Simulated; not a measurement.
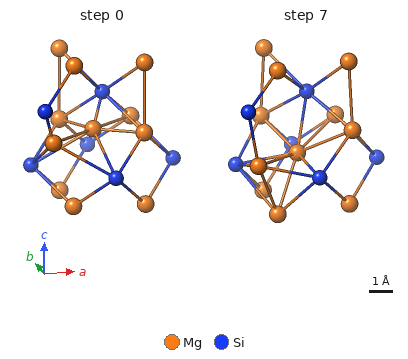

The structure of a defect cell of composition Mg₆₅Si₃₂ (cell charge +1) before (left) and after (right) a relaxation, at one scale.

The picture is a ball-and-stick view of the atoms within 4.2 Å of the atom that moves most (axes of the cell of the calculation (origin shifted)), seen slightly off an axis.

All numbers below come from an electronic-structure code, DFT, PBEsol, PAW, plane waves. Set-up: plane-wave cutoff 420 eV; k-point mesh 1 × 1 × 1; mesh shifted by (0.25, 0.25, 0.25); collinear spin; atoms relaxed in a fixed cell; force threshold 0.03 eV/Å; at most 80 steps.

Q: What changed between the two?

A: The largest move is that of a Mg atom, 1.07 Å along −c. By element the largest moves are Mg 1.07 Å, Si 0.11 Å. The lattice vectors keep their values. Near-neighbour distances that change, for instance: Mg–Si 1.687 → 2.705 Å, Mg–Mg 3.518 → 2.890 Å, Mg–Mg 2.323 → 2.778 Å, Mg–Si 3.173 → 2.721 Å. Among the angles between lasting bonds that change: Mg–Mg–Mg 144.9° → 119.8°, Si–Mg–Si 132.1° → 109.8°, Mg–Mg–Si 82.9° → 61.1°. Over 7 geometry steps the energy falls by 14.283 eV per cell of the calculation. The largest force component goes from 19 to 0.022 eV/Å.

Limits of the set-up: the cell is charged, on a uniform background, and energies carry no finite-size correction.

Timing: the PBEsol relaxation behind this (97 atoms in its input) took 10 s on one NVIDIA GB200 GPU, with 8 threads of Arm Neoverse V2. The command was `dft run in.yaml --threads 8 --pin off --max-ram 118750MiB --runs-dir r --events-out ev --progress --plain --backend cuda --devices 0, --max-vram 170GiB`. The host was shared, so the time is rough. The program was a development build.
